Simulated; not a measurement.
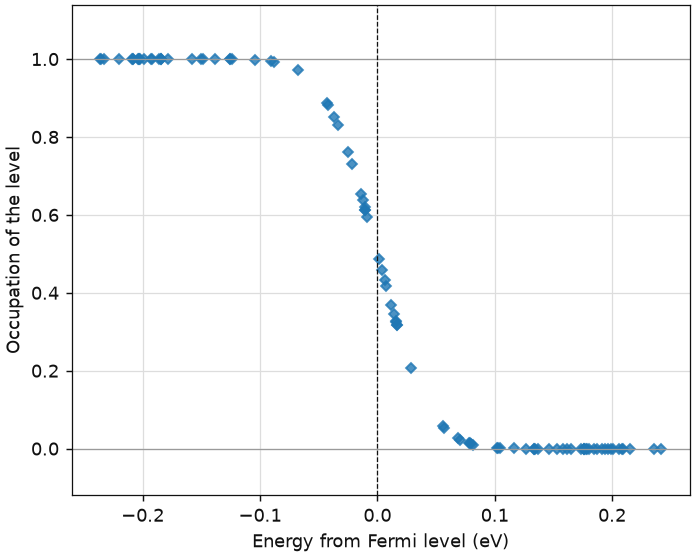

Occupations of the one-electron levels of the k mesh against their energy, from a run on NdC, space group Pm-3m (No. 221), 2 atoms in the cell, with the program.

Question: Name the smearing function and its width.

Answer: Gaussian smearing with a width of 0.05 eV. The occupations stay between 0 and 1 and die off fast, as an error function; the slope at the Fermi level is 1/(√π × width).

The run behind this (2 atoms in its input) took 17 s of wall time on 2 threads of Intel Xeon Platinum 8488C (Sapphire Rapids), with a peak memory of 0.52 GiB. The host was shared, so the time is rough. The program was a development build.
